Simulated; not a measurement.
# MoS2: the cell at several levels of theory

Aim: relax a MoS2 bilayer, stacking AB' with PBE-D3(BJ), r2SCAN+rVV10 and PBE-D4 and see how far the functionals disagree on the cell. This is a trial cell built on a prototype, not taken from a measured structure, and it needn't be the compound's ground state.

Program: an electronic-structure code. PAW datasets, plane waves, zero pressure. Computed, not measured; no magnetism was allowed, and the structure may never have been made.

**1. The structure to begin with**

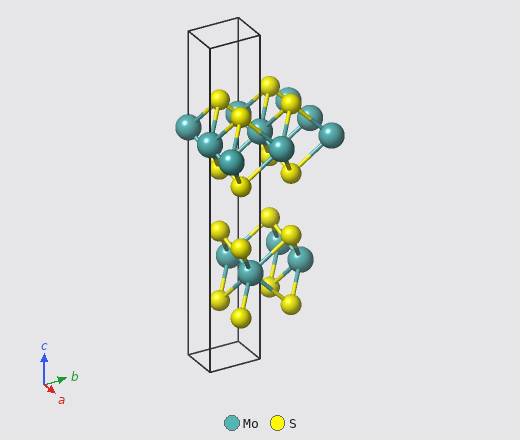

The cell seen slightly off an axis (molybdenum teal, sulfur yellow). 2×2×1 cells are drawn. The vacuum above and below the sheet is cut short.

Coordinates:

```
Mo S
1.0
     3.46818    0.00000    0.00000
    -1.73409    3.00354    0.00000
     0.00000    0.00000   28.00000
Mo S
2 4
Direct
  0.33333 0.66667 0.38565
  0.00000 0.00000 0.61435
  0.66667 0.33333 0.44612
  0.66667 0.33333 0.32518
  0.66667 0.33333 0.67482
  0.66667 0.33333 0.55388
```
Two periodic directions, a and b.

**2. PBE-D3(BJ): cell and atoms**

Input file input.yaml:

```yaml
crystal:
  lattice:
    - [3.46818458, 0.0, 0.0]
    - [-1.73409229, 3.0035359513, 0.0]
    - [0.0, 0.0, 28.0]
  atoms:
    - { symbol: Mo, position: [0.3333333333, 0.6666666667, 0.3856471614] }
    - { symbol: S, position: [0.6666666667, 0.3333333333, 0.4461160714] }
    - { symbol: S, position: [0.6666666667, 0.3333333333, 0.3251782514] }
    - { symbol: Mo, position: [0.0, 0.0, 0.6143528386] }
    - { symbol: S, position: [0.6666666667, 0.3333333333, 0.6748217486] }
    - { symbol: S, position: [0.6666666667, 0.3333333333, 0.5538839286] }
  periodic: [true, true, false]
kpoints:
  mp_grid: { grid: [12, 12, 1] }
hamiltonian:
  xc: pbe
  dispersion: d3bj
scf:
  occupations: { method: fermi_dirac, width: 0.02 }
relax:
  f_tol: 0.005
  cell: {}
```

On the command line:

```console
> dft run input.yaml --threads 4 --pin off --max-ram 5529MiB --backend cpu --events-out ev --progress --plain --runs-dir out
```

Output:

```text
Warning: crystal.periodic: the lattice vector that does not repeat stood 0.000° off the slab's normal, 28.000 Å along it as the deck builds it. The run solves the slab on a vector along the normal, 43.380 Å long, with every atom where it was (on the deck's vector they left 18.21 Å outside them, and the widest stretch free of ions among them is 3.02 Å). A fractional position that the run reports is one of the run's cell, which starts as this one, and not of the deck's: it goes into a deck with that cell's vectors. The slab on that cell runs as it stands in a deck that lists each atom with its symbol and moment, types crystal.periodic and leaves out crystal.checkpoint, crystal.saddle_side, crystal.structure_sha256, crystal.space_group, crystal.setting, crystal.reduce_to_primitive, crystal.supercell, crystal.defects and each atom's wyckoff. Where those keys changed the vectors of the plane, lay the indices of each lattice_plane and lattice_line anew on these rows. Along the normal they count this vector already. An outside_sphere can name other atoms there (type this run's as sites). In the order of the run's atom list the slab is: crystal.lattice: [[3.46818458, 0.0, 0.0], [-1.73409229, 3.0035359513, 0.0], [0.0, -0.0, 43.380035843200005]]; position: [0.33333333330000003, 0.6666666667, 0.24891912395440421]; position: [0.6666666666999999, 0.3333333333, 0.28794927796626185]; position: [0.6666666666999999, 0.3333333333, 0.2098889699425466]; position: [0.0, 0.0, 0.39653907947373135]; position: [0.6666666666999999, 0.3333333333, 0.43556923348558896]; position: [0.6666666666999999, 0.3333333333, 0.35750892546187374];
Warning: RAYON_NUM_THREADS=4 ignored (pool sized by the plan → 4); use --threads N
crystal.periodic: the lattice vector that does not repeat stood 0.000° off the slab's normal, 28.000 Å along it as the deck builds it. The run solves the slab on a vector along the normal, 43.380 Å long, with every atom where it was (on the deck's vector they left 18.21 Å outside them, and the widest stretch free of ions among them is 3.02 Å). A fractional position that the run reports is one of the run's cell, which starts as this one, and not of the deck's: it goes into a deck with that cell's vectors. The slab on that cell runs as it stands in a deck that lists each atom with its symbol and moment, types crystal.periodic and leaves out crystal.checkpoint, crystal.saddle_side, crystal.structure_sha256, crystal.space_group, crystal.setting, crystal.reduce_to_primitive, crystal.supercell, crystal.defects and each atom's wyckoff. Where those keys changed the vectors of the plane, lay the indices of each lattice_plane and lattice_line anew on these rows. Along the normal they count this vector already. An outside_sphere can name other atoms there (type this run's as sites). In the order of the run's atom list the slab is: crystal.lattice: [[3.46818458, 0.0, 0.0], [-1.73409229, 3.0035359513, 0.0], [0.0, -0.0, 43.380035843200005]]; position: [0.33333333330000003, 0.6666666667, 0.24891912395440421]; position: [0.6666666666999999, 0.3333333333, 0.28794927796626185]; position: [0.6666666666999999, 0.3333333333, 0.2098889699425466]; position: [0.0, 0.0, 0.39653907947373135]; position: [0.6666666666999999, 0.3333333333, 0.43556923348558896]; position: [0.6666666666999999, 0.3333333333, 0.35750892546187374];
Engine: dft, aarch64-unknown-linux-gnu
Pseudopotentials: kind: paw
Pseudopotential: Mo, paw, valence charge 14, recommended cutoff 420 eV (normal), Mo.paw
Pseudopotential: S, paw, valence charge 6, recommended cutoff 420 eV (normal), S.paw
Functional definition: PBE
  parameter kappa = 0.804
  parameter beta = 0.06672455060314922
  exchange = pbe_x(kappa = kappa, mu = beta*pi^2/3)
  correlation = pbe_c(beta = beta)
Crystal: 6 atoms, lattice volume = 451.882 Å³
Basis set: ecut = 420 eV, 8803 PW (Γ), exchange–correlation on 48×48×600 points (8 copies of the dense FFT grid, shifted against one another)
Bands: 32, of which v1, the nominal top of the filled ones, is band 26 counted from 1 (25 counted from 0)
Symmetry: 12 space group operations
Space group: P-3m1 (ITA 164), of the structure as read, at distance tolerance 7.7e-5 Å
k-points: 19 of 144
Non-local potential: Mo, projectors of the file, l = 0: 3, l = 1: 2, l = 2: 2, l = 3: 1
Non-local potential: S, projectors of the file, l = 0: 2, l = 1: 2, l = 2: 2
PAW form: soft (Blöchl's): semilocal exchange-correlation on the pseudo side does not see the compensation charge
PAW one-centre angular grid: Mo, 590 points (default); XC on 64 Gauss nodes
PAW one-centre angular grid: S, 110 points (default); XC on 64 Gauss nodes
Initial density: superposition of atomic densities (neutral atoms: chi_scale 0, normalization atom), corrected by the library's trained network
Initial wavefunctions: pseudopotential atomic-orbital guess
Functional: x = pbe(κ = 0.804, μ = 0.2195149727645171), c = pbe(β = 0.06672455060314922)
SCF iter   1: F=—  HF=-13524.773549 eV  |F-HF|=—  |Δ(HF+E_count)|=         —  Δρ=2.57e-3  dr2=2.87e-2  ethr=1.77e-3  ⟨swp⟩=13.9  Hψ=4217  notcnv=0
preconditioner: auto → Resta (q_TF=auto, 1.903 Å⁻¹)  ε∞=3.7  [insulator: Δε(μ)=0.609 eV  Ē_g=6.333 eV  σ=0.020 eV  W_gap=1.00  n_scr=26 (ndim 8)  ℏωp=10.5 eV  f_vac=0.691  D(μ)=0.00/eV (n_scr^D=0)  ε∞_Penn≈3.7  vacuum switching on, ρ_ref=2.9e-3 e/Å³]
SCF iter   2: F=—  HF=-13524.784427 eV  |F-HF|=—  |Δ(HF+E_count)|=   1.09e-2  Δρ=1.77e-3  dr2=2.75e-2  ethr=5.51e-5  ⟨swp⟩=3.6  Hψ=1533  notcnv=0  defer=26
SCF iter   3: F=—  HF=-13524.784083 eV  |F-HF|=—  |Δ(HF+E_count)|=   3.44e-4  Δρ=1.12e-3  dr2=5.01e-3  ethr=5.28e-5  ⟨swp⟩=2.5  Hψ=924  notcnv=0  defer=26
SCF iter   4: F=—  HF=-13524.786025 eV  |F-HF|=—  |Δ(HF+E_count)|=   1.94e-3  Δρ=4.11e-4  dr2=1.45e-3  ethr=9.63e-6  ⟨swp⟩=3.4  Hψ=1185  notcnv=0  defer=26
SCF iter   5: F=—  HF=-13524.786257 eV  |F-HF|=—  |Δ(HF+E_count)|=   2.32e-4  Δρ=1.25e-4  dr2=3.40e-5  ethr=2.78e-6  ⟨swp⟩=2.6  Hψ=1074  notcnv=0  defer=26
SCF iter   6: F=—  HF=-13524.786133 eV  |F-HF|=—  |Δ(HF+E_count)|=   1.25e-4  Δρ=2.99e-5  dr2=4.83e-6  ethr=6.53e-8  ⟨swp⟩=3.6  Hψ=1391  notcnv=0  defer=26
SCF iter   7: F=—  HF=-13524.786134 eV  |F-HF|=—  |Δ(HF+E_count)|=   1.54e-6  Δρ=7.55e-6  dr2=3.98e-7  ethr=9.29e-9  ⟨swp⟩=2.8  Hψ=1000  notcnv=0  defer=26
SCF iter   8: F=-13524.786135 eV  HF=-13524.786135 eV  |F-HF|=6.44e-9  |Δ(HF+E_count)|=   3.97e-7  Δρ=2.04e-6  dr2=3.97e-8  ethr=1.92e-10  ⟨swp⟩=7.2  Hψ=3038  notcnv=0
SCF 1 converged in 8 iterations: F = -13524.786135 eV  dr2 = 3.97e-8
relax step   1: F+E_penalty+E_count = -13524.78613452 eV  Δ(F+E_penalty+E_count) = +0.000e0 eV  max|allowed force component| = 3.094e0 eV/Å  Δτ_max = 0.0000 Å  P = -29.010 N/m  Ω = 451.882 Å³  fix = [c, alpha, beta]  reactions: c +0.000 N/m  (8 SCF iters, dr2 threshold 1.00e-7 eV, accepted)
Crystal: 6 atoms, lattice volume = 431.059 Å³
Basis set: ecut = 420 eV, 8485 PW (Γ), exchange–correlation on 48×48×600 points (8 copies of the dense FFT grid, shifted against one another)
Initial density: handed on by an earlier stage of this run
Initial wavefunctions: those handed on with the density
iter 1 solved again at ethr=4.97e-4 eV; its pass at ethr=3.10e-3 eV (dr2=2.59e-1 eV) is discarded
SCF iter   1: F=—  HF=-13526.868811 eV  |F-HF|=—  |Δ(HF+E_count)|=         —  Δρ=6.72e-3  dr2=2.61e-1  ethr=4.97e-4  ⟨swp⟩=2.4  Hψ=5098  notcnv=0
preconditioner: auto → LDOS  [insulator: Δε(μ)=0.073 eV  Ē_g=7.089 eV  σ=0.020 eV  W_gap=0.67  n_scr=26 (ndim 8)  ℏωp=10.7 eV  f_vac=0.700  D(μ)=0.31/eV (n_scr^D=4)  ε∞_Penn≈3.3  β→1.0]
SCF iter   2: F=—  HF=-13527.112575 eV  |F-HF|=—  |Δ(HF+E_count)|=   2.44e-1  Δρ=1.18e-2  dr2=1.99e0  ethr=4.97e-4  ⟨swp⟩=5.7  Hψ=1636  notcnv=0  defer=5  recentre
preconditioner: auto → Resta (q_TF=auto, 1.918 Å⁻¹)  ε∞=3.1  [insulator: Δε(μ)=0.310 eV  Ē_g=7.370 eV  σ=0.020 eV  W_gap=1.00  n_scr=26 (ndim 8)  ℏωp=10.7 eV  f_vac=0.699  D(μ)=0.00/eV (n_scr^D=0)  ε∞_Penn≈3.1  vacuum switching on, ρ_ref=3.9e-3 e/Å³  β→0.5]
SCF iter   3: F=—  HF=-13526.827591 eV  |F-HF|=—  |Δ(HF+E_count)|=   2.85e-1  Δρ=3.06e-3  dr2=4.22e-2  ethr=4.97e-4  ⟨swp⟩=5.4  Hψ=1773  notcnv=0  defer=32
SCF iter   4: F=—  HF=-13526.822521 eV  |F-HF|=—  |Δ(HF+E_count)|=   5.07e-3  Δρ=6.19e-4  dr2=3.87e-3  ethr=8.12e-5  ⟨swp⟩=3.3  Hψ=1215  notcnv=0  defer=30
SCF iter   5: F=—  HF=-13526.822404 eV  |F-HF|=—  |Δ(HF+E_count)|=   1.17e-4  Δρ=3.05e-4  dr2=6.88e-4  ethr=7.45e-6  ⟨swp⟩=3.5  Hψ=1170  notcnv=0  defer=30
SCF iter   6: F=—  HF=-13526.822402 eV  |F-HF|=—  |Δ(HF+E_count)|=   2.13e-6  Δρ=1.15e-4  dr2=9.96e-5  ethr=1.32e-6  ⟨swp⟩=3.1  Hψ=1160  notcnv=0  defer=29
SCF iter   7: F=—  HF=-13526.822235 eV  |F-HF|=—  |Δ(HF+E_count)|=   1.66e-4  Δρ=3.36e-5  dr2=7.35e-6  ethr=1.92e-7  ⟨swp⟩=3.0  Hψ=1122  notcnv=0  defer=28
SCF iter   8: F=—  HF=-13526.822237 eV  |F-HF|=—  |Δ(HF+E_count)|=   2.09e-6  Δρ=1.06e-5  dr2=6.05e-7  ethr=1.41e-8  ⟨swp⟩=3.1  Hψ=1240  notcnv=0  defer=28
SCF iter   9: F=-13526.822237 eV  HF=-13526.822237 eV  |F-HF|=1.64e-9  |Δ(HF+E_count)|=   2.60e-7  Δρ=2.32e-6  dr2=1.35e-8  ethr=1.15e-9  ⟨swp⟩=6.3  Hψ=2691  notcnv=0
SCF 2 converged in 9 iterations: F = -13526.822237 eV  dr2 = 1.35e-8
relax step   2: F+E_penalty+E_count = -13526.82223749 eV  Δ(F+E_penalty+E_count) = -2.036e0 eV  max|allowed force component| = 1.966e-1 eV/Å  Δτ_max = 0.1951 Å  P = -19.538 N/m  Ω = 431.059 Å³  energy of the carried Pulay correction = +4.188e-4 eV  fix = [c, alpha, beta]  reactions: c -0.000 N/m  (9 SCF iters, dr2 threshold 6.00e-7 eV, accepted)
Crystal: 6 atoms, lattice volume = 388.969 Å³
Basis set: ecut = 420 eV, 7717 PW (Γ), exchange–correlation on 48×48×600 points (8 copies of the dense FFT grid, shifted against one another)
iter 1 solved again at ethr=2.43e-4 eV; its pass at ethr=3.10e-3 eV (dr2=1.26e-1 eV) is discarded
SCF iter   1: F=—  HF=-13527.633632 eV  |F-HF|=—  |Δ(HF+E_count)|=         —  Δρ=3.51e-3  dr2=1.28e-1  ethr=2.43e-4  ⟨swp⟩=2.7  Hψ=5814  notcnv=0
preconditioner: auto → Resta (q_TF=auto, 1.951 Å⁻¹)  ε∞=3.1  [insulator: Δε(μ)=0.722 eV  Ē_g=7.707 eV  σ=0.020 eV  W_gap=1.00  n_scr=26 (ndim 8)  ℏωp=11.3 eV  f_vac=0.697  D(μ)=0.00/eV (n_scr^D=0)  ε∞_Penn≈3.1  vacuum switching on, ρ_ref=4.3e-3 e/Å³]
SCF iter   2: F=—  HF=-13527.607152 eV  |F-HF|=—  |Δ(HF+E_count)|=   2.65e-2  Δρ=2.03e-3  dr2=2.00e-2  ethr=2.43e-4  ⟨swp⟩=3.0  Hψ=1152  notcnv=0
SCF iter   3: F=—  HF=-13527.606024 eV  |F-HF|=—  |Δ(HF+E_count)|=   1.13e-3  Δρ=1.26e-3  dr2=1.64e-2  ethr=3.84e-5  ⟨swp⟩=3.6  Hψ=1503  notcnv=0  defer=1
SCF iter   4: F=—  HF=-13527.604047 eV  |F-HF|=—  |Δ(HF+E_count)|=   1.98e-3  Δρ=4.20e-4  dr2=6.22e-4  ethr=3.15e-5  ⟨swp⟩=2.8  Hψ=961  notcnv=0  defer=1
SCF iter   5: F=—  HF=-13527.604316 eV  |F-HF|=—  |Δ(HF+E_count)|=   2.69e-4  Δρ=1.50e-4  dr2=3.29e-4  ethr=1.20e-6  ⟨swp⟩=3.3  Hψ=1340  notcnv=0
SCF iter   6: F=—  HF=-13527.604195 eV  |F-HF|=—  |Δ(HF+E_count)|=   1.21e-4  Δρ=8.74e-5  dr2=4.96e-5  ethr=6.32e-7  ⟨swp⟩=2.7  Hψ=923  notcnv=0
SCF iter   7: F=—  HF=-13527.604201 eV  |F-HF|=—  |Δ(HF+E_count)|=   5.63e-6  Δρ=4.52e-5  dr2=2.04e-5  ethr=9.53e-8  ⟨swp⟩=3.4  Hψ=1344  notcnv=0
SCF iter   8: F=—  HF=-13527.604199 eV  |F-HF|=—  |Δ(HF+E_count)|=   2.12e-6  Δρ=1.83e-5  dr2=3.19e-6  ethr=3.93e-8  ⟨swp⟩=2.3  Hψ=881  notcnv=0
SCF iter   9: F=-13527.604199 eV  HF=-13527.604199 eV  |F-HF|=5.96e-8  |Δ(HF+E_count)|=   2.06e-7  Δρ=2.66e-6  dr2=7.95e-8  ethr=1.15e-9  ⟨swp⟩=5.3  Hψ=3453  notcnv=0
SCF 3 converged in 9 iterations: F = -13527.604199 eV  dr2 = 7.95e-8
relax step   3: F+E_penalty+E_count = -13527.60419859 eV  Δ(F+E_penalty+E_count) = -7.820e-1 eV  max|allowed force component| = 5.277e-1 eV/Å  Δτ_max = 0.0163 Å  P = -4.595 N/m  Ω = 388.969 Å³  energy of the carried Pulay correction = +1.329e-3 eV  fix = [c, alpha, beta]  reactions: c -0.000 N/m  (9 SCF iters, dr2 threshold 6.00e-7 eV, accepted)
[... 14 lines left out ...]
relax step   4: F+E_penalty+E_count = -13527.70780073 eV  Δ(F+E_penalty+E_count) = -1.036e-1 eV  max|allowed force component| = 1.869e-1 eV/Å  Δτ_max = 0.1925 Å  P = +0.817 N/m  Ω = 369.942 Å³  energy of the carried Pulay correction = +1.771e-3 eV  fix = [c, alpha, beta]  reactions: c +0.000 N/m  (9 SCF iters, dr2 threshold 6.00e-7 eV, accepted)
[... 12 lines left out ...]
relax step   5: F+E_penalty+E_count = -13527.71442142 eV  Δ(F+E_penalty+E_count) = -6.621e-3 eV  max|allowed force component| = 8.451e-3 eV/Å  Δτ_max = 0.0224 Å  P = -0.079 N/m  Ω = 373.374 Å³  energy of the carried Pulay correction = +1.690e-3 eV  fix = [c, alpha, beta]  reactions: c -0.000 N/m  (7 SCF iters, dr2 threshold 6.00e-7 eV, accepted)
[... 14 lines left out ...]
relax step   6: F+E_penalty+E_count = -13527.71441652 eV  Δ(F+E_penalty+E_count) = +4.900e-6 eV  max|allowed force component| = 9.946e-3 eV/Å  Δτ_max = 0.0230 Å  P = +0.079 N/m  Ω = 373.104 Å³  energy of the carried Pulay correction = +1.696e-3 eV  fix = [c, alpha, beta]  (10 SCF iters, dr2 threshold 4.46e-9 eV, rejected (line search))
[... 15 lines left out ...]
relax step   7: F+E_penalty+E_count = -13527.71452714 eV  Δ(F+E_penalty+E_count) = -1.057e-4 eV  max|allowed force component| = 1.018e-3 eV/Å  Δτ_max = 0.0082 Å  P = -0.002 N/m  Ω = 373.202 Å³  energy of the carried Pulay correction = +1.694e-3 eV  fix = [c, alpha, beta]  reactions: c -0.000 N/m  (11 SCF iters, accepted)
Initial wavefunctions: pseudopotential atomic-orbital guess (no wavefunctions were taken with the density)
iter 1 solved again at ethr=9.41e-8 eV; its pass at ethr=3.10e-3 eV (dr2=4.89e-5 eV) is discarded
SCF iter   1: F=—  HF=-13527.712734 eV  |F-HF|=—  |Δ(HF+E_count)|=         —  Δρ=1.19e-4  dr2=6.72e-6  ethr=9.41e-8  ⟨swp⟩=6.5  Hψ=8205  notcnv=0
preconditioner: auto → Resta (q_TF=auto, 1.964 Å⁻¹)  ε∞=3.2  [insulator: Δε(μ)=1.540 eV  Ē_g=7.769 eV  σ=0.020 eV  W_gap=1.00  n_scr=26 (ndim 8)  ℏωp=11.5 eV  f_vac=0.690  D(μ)=0.00/eV (n_scr^D=0)  ε∞_Penn≈3.2  vacuum switching on, ρ_ref=4.4e-3 e/Å³]
SCF iter   2: F=—  HF=-13527.712792 eV  |F-HF|=—  |Δ(HF+E_count)|=   5.77e-5  Δρ=5.95e-5  dr2=1.55e-6  ethr=1.29e-8  ⟨swp⟩=2.3  Hψ=980  notcnv=0
SCF iter   3: F=—  HF=-13527.712566 eV  |F-HF|=—  |Δ(HF+E_count)|=   2.26e-4  Δρ=4.23e-6  dr2=3.03e-8  ethr=2.98e-9  ⟨swp⟩=2.9  Hψ=1235  notcnv=0
SCF iter   4: F=—  HF=-13527.712566 eV  |F-HF|=—  |Δ(HF+E_count)|=   1.20e-8  Δρ=2.60e-6  dr2=5.95e-8  ethr=5.82e-11  ⟨swp⟩=4.7  Hψ=1700  notcnv=0
SCF iter   5: F=—  HF=-13527.712566 eV  |F-HF|=—  |Δ(HF+E_count)|=   7.79e-9  Δρ=5.59e-7  dr2=3.34e-9  ethr=5.82e-11  ⟨swp⟩=2.1  Hψ=872  notcnv=0
SCF iter   6: F=—  HF=-13527.712566 eV  |F-HF|=—  |Δ(HF+E_count)|=  2.67e-10  Δρ=2.11e-7  dr2=4.78e-10  ethr=6.43e-12  ⟨swp⟩=2.9  Hψ=1147  notcnv=0
SCF iter   7: F=—  HF=-13527.712566 eV  |F-HF|=—  |Δ(HF+E_count)|=  3.27e-11  Δρ=8.13e-8  dr2=1.59e-10  ethr=1.00e-12  ⟨swp⟩=3.1  Hψ=1024  notcnv=0
SCF iter   8: F=—  HF=-13527.712566 eV  |F-HF|=—  |Δ(HF+E_count)|=  4.18e-11  Δρ=2.87e-8  dr2=1.65e-11  ethr=1.00e-12  ⟨swp⟩=1.4  Hψ=640  notcnv=0
SCF iter   9: F=—  HF=-13527.712566 eV  |F-HF|=—  |Δ(HF+E_count)|=  1.09e-10  Δρ=2.64e-8  dr2=1.59e-11  ethr=1.00e-12  ⟨swp⟩=9.7  Hψ=3918  notcnv=0
SCF iter  10: F=-13527.712566 eV  HF=-13527.712566 eV  |F-HF|=1.18e-10  |Δ(HF+E_count)|=  1.20e-10  Δρ=1.22e-8  dr2=3.04e-12  ethr=1.00e-12  ⟨swp⟩=7.0  Hψ=2891  notcnv=0
SCF 8 converged in 10 iterations: F = -13527.712566 eV  dr2 = 3.04e-12
relax step   8: F+E_penalty+E_count = -13527.71256575 eV  Δ(F+E_penalty+E_count) = +1.961e-3 eV  max|allowed force component| = 1.333e-3 eV/Å  Δτ_max = 0.0000 Å  P = -0.001 N/m  Ω = 373.202 Å³  fix = [c, alpha, beta]  reactions: c -0.000 N/m  stress off target by 6.52e-4 N/m on what of the cell is left free  SCF on the basis re-selected at this cell (its energy is not comparable with the rows above)  (10 SCF iters)
basis re-selected at this cell: Δ(F+E_penalty+E_count) = +1.961e-3 eV, ΔP = +0.002 N/m vs the last step (what re-selecting the basis moved, of the pressure what is left beyond the Pulay correction that the steps carried, after the strain that the cell walked since its last selection, with what the two solves' SCF thresholds leave and, on support functions, any second-order correction that the steps lacked; it is no measure of the basis error at this ecutwfc). This SCF's stress stands 6.52e-4 N/m from its target on what of the cell is left free (relax.cell.stress_2d_tol is 5.00e-2 N/m) and its largest allowed force component is 1.33e-3 eV/Å (relax.f_tol is 5.00e-3 eV/Å): within both
SCF converged after 10 iterations
Free energy (F): -13527.712566 eV
Harris-Foulkes:  -13527.712566 eV  (|F-HF|=1.18e-10)
Internal energy: -13527.712566 eV  (E = F + TS)
E sigma→0 (E₀):  -13527.712566 eV
Fermi energy:    -4.928996 eV
--- Per-component energies (eV) ---
  E_band       = -1151.967668
  E_kinetic    = 1313.109901
  E_local      = -197281.409830  (includes V_loc(G=0)·N_el)
  E_nonlocal   = 398.381945
  E_hartree    = 97767.580528
  E_xc         = -757.364930
  E_vxc        = -810.442605  (∫ρ·V_xc dr)
  E_paw        = -8803.131698  (= ΣΔE_a)
  E_vpaw       = -306.767889  (= ΣTr[D̂ρ^β])
  E_aug_tail   = 0.000077  (compensation charges beyond the density's cutoff)
  E_ewald      = 93837.263807
  E_disp       = -2.142366  (pairwise vdW)
  E_smearing   = -0.000000  (= −TS)
  E_closure    = -0.000000  (closes the sum)
  Σ components = -13527.712566   (vs F -13527.712566, Δ=0.00e0)
--- Forces (eV/Å), atoms counted from 1 ---
  atom   1  Mo    -0.00000000     0.00000000     0.00062980
  atom   2  S     -0.00000000     0.00000000     0.00133297
  atom   3  S     -0.00000000     0.00000000     0.00049067
  atom   4  Mo     0.00000000    -0.00000000    -0.00062980
  atom   5  S      0.00000000    -0.00000000    -0.00049067
  atom   6  S      0.00000000    -0.00000000    -0.00133297
  max |Σ_I F_I| component: 4.63e-18 eV/Å
--- 2D stress c σ (N/m, compression-positive) ---
       -0.000652       0.000000       0.000000
        0.000000      -0.000652      -0.000000
        0.000000      -0.000000      -0.000000
  P = ½ c Tr σ = -0.0007 N/m
--- Relaxed structure (7 steps of the walk, 6 accepted, 1 SCFs on fresh bases) ---
  F+E_penalty+E_count = -13527.71256575 eV   max|allowed force component| = 1.333e-3 eV/Å   (the final SCF, on the basis selected at the relaxed cell)
  cell:  # Å, volume = 373.2016 Å³
    - [3.1518205452639307, 0.0, 4.583430150646597e-129]
    - [-1.5759102726319654, 2.7295566603682855, -1.5967151840132264e-128]
    - [5.732952201166773e-128, -1.975141788373484e-127, 43.380035843200005]
  atoms:
    - { symbol: Mo, position: [0.3333333333333333, 0.6666666666666666, 0.2462493785777405] }
    - { symbol: S, position: [0.6666666666666667, 0.3333333333333334, 0.28235746701069875] }
    - { symbol: S, position: [0.6666666666666667, 0.3333333333333334, 0.21010393568000138] }
    - { symbol: Mo, position: [-3.8035418438506e-17, 3.2311697792391547e-27, 0.39920882485039494] }
    - { symbol: S, position: [0.6666666666666667, 0.3333333333333334, 0.43535426774813424] }
    - { symbol: S, position: [0.6666666666666667, 0.3333333333333334, 0.3631007364174368] }
```

Wall time 44 s (4 threads of Arm Neoverse V1, shared host); peak memory 0.89 GiB.

Step by step:

```csv
step,energy change (meV/atom),largest force (eV/Å),area (Å²/atom)
1,0.0,3.0941,1.736
2,-339.4,0.1966,1.656
3,-469.7,0.5277,1.494
4,-486.9,0.1869,1.421
5,-488.0,0.0085,1.435
6*,-488.0,0.0099,1.433
7,-488.1,0.0010,1.434
8,-487.7,0.0013,1.434
```

A star marks a trial step that the optimiser took back.

The table lists every geometry solved, with passes on a fresh basis, whose energies don't compare exactly with the rows above.

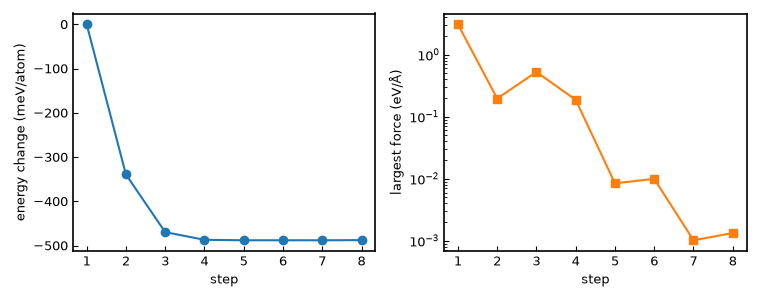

Energy and largest force along the relaxation.

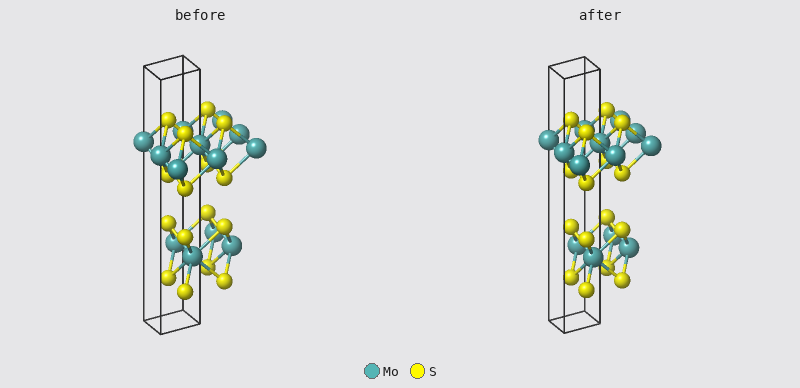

The cell before (left) and after (right), drawn at the same scale.

|  | before | after | change |
| --- | --- | --- | --- |
| a (Å) | 3.468 | 3.152 | -9.12 % |
| area (Å²/atom) | 1.736 | 1.434 | -17.41 % |
| shortest distance (Å) | 2.622 | 2.401 | -8.44 % |
| thickness (Å) | 9.790 | 9.771 | -0.019 Å |

(Part 1 of 3 ends here.)
